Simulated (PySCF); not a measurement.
## Run report: Si$_{2}$PH$_{5}$O$_{5}$, EPR calculation

The run: EPR calculation of Si$_{2}$PH$_{5}$O$_{5}$, multiplicity 3, SMILES O=P(O)(O)O[Si]O[SiH3]. Method and program: UKS BHandHLYP, IGLO-III on O P Si, pcH-1 on H, non-relativistic, mean-field spin-orbit, GIAO (PySCF 2.14.0).

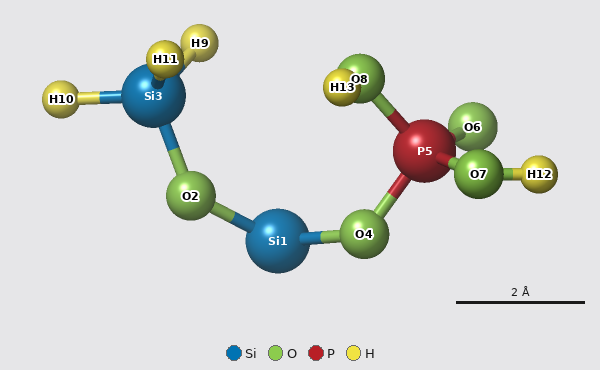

The structure (ball-and-stick view, seen at a tilt; atoms are numbered from 1 in the order of the input). Bond lengths as drawn: H–O 0.97 Å, H–Si 1.49 Å, O–P 1.47 to 1.62 Å and O–Si 1.66 to 1.70 Å.

Input:
```
{"job": {"kind": "epr", "xc": "BHandHLYP"}, "charge": 0, "multiplicity": 3}
Si    -0.033616    -1.424610    -1.463611
O      1.534698    -1.084006    -1.045809
Si     2.350175    -0.983416     0.421745
O     -1.082600    -0.090075    -1.399979
P     -1.754854     0.467087    -0.040789
O     -2.704517    -0.415569     0.647719
O     -2.324386     1.880917    -0.551925
O     -0.479708     0.885964     0.850816
H      1.552233    -1.625035     1.504036
H      3.659710    -1.673045     0.258313
H      2.587441     0.456449     0.730807
H     -3.278592     1.927932    -0.408764
H     -0.015773     1.660051     0.504871
```

The first line tells a small driver script what to run in PySCF; the rest is the geometry in Å.

Command:
```bash
OMP_NUM_THREADS=1 python <driver script> task.json out
```

Output:
```
UKS, coarse grid
  cycle   1  E = -1299.27036317  |g| = 9.74e-01
  cycle   2  E = -1299.10262243  |g| = 1.22e+00
  cycle   3  E = -1299.60145968  |g| = 1.37e-01
  cycle   4  E = -1299.60743719  |g| = 6.00e-02
  cycle   5  E = -1299.60884292  |g| = 1.12e-02
  cycle   6  E = -1299.60892909  |g| = 6.66e-03
  cycle   7  E = -1299.60895562  |g| = 2.16e-03
  cycle   8  E = -1299.60896204  |g| = 7.95e-04
UKS, final grid
  cycle   1  E = -1299.60894720  |g| = 6.18e-04
  cycle   2  E = -1299.60894741  |g| = 7.29e-04
  cycle   3  E = -1299.60894761  |g| = 1.55e-04
  cycle   4  E = -1299.60894767  |g| = 8.99e-05
  cycle   5  E = -1299.60894768  |g| = 2.43e-05
E = -1299.60894768 Eh   <S^2> = 2.0030 (exact 2.0000)
g shifts (ppm)      1          2          3
  rmc          -187       -187       -187
  gc             48         24         51
  oz_so       -2819      -1759       -397
  total       -2958      -1922       -533
hyperfine (MHz)  atom isotope    a_iso     a_fc   dipolar eigenvalues
    0  29Si    -967.20    -968.79    -87.89      9.65     78.24
    1   17O     -50.21     -50.20    -14.88      1.40     13.48
    2  29Si     -18.03     -18.06     -2.69      0.84      1.85
    3   17O     -52.26     -52.25    -15.37      3.92     11.45
    4   31P      45.05      45.14     -4.35     -3.19      7.54
    5   17O      -0.51      -0.51     -0.59      0.22      0.37
    6   17O      -2.17      -2.17     -1.05      0.51      0.54
    7   17O      -0.26      -0.26     -0.54      0.08      0.46
    8    1H      -1.84      -1.84     -2.07     -1.39      3.46
    9    1H       0.21       0.21     -1.12     -1.08      2.20
   10    1H       3.55       3.55     -1.10     -1.03      2.13
   11    1H       0.41       0.41     -0.84     -0.59      1.43
   12    1H      -0.08      -0.08     -1.13     -1.10      2.23
zero-field splitting (cm-1)  D = -0.1859  E = -0.0182  (spin-spin -0.2621, spin-orbit 0.0767)
```

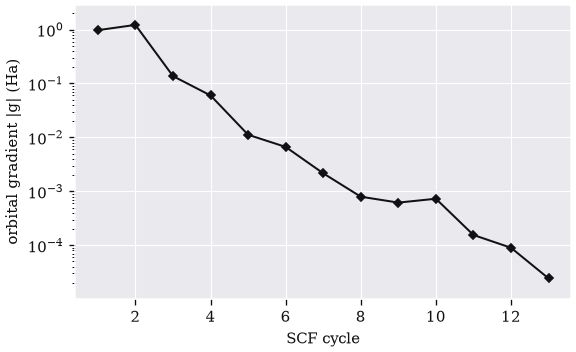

Convergence of the self-consistent field: orbital gradient |g| against the SCF cycle. All cycles printed in the log are drawn one after another.

Summary:

- outcome: converged
- total energy: −1299.608948 hartree
- ⟨S²⟩: 2.003
- isotropic g: 2.0005
- hardware: 1 CPU thread, shared host
- wall time: 4 min
- peak memory: 1.4 GiB

Hardware: one thread of Arm Neoverse V2. The machine was shared with other jobs.
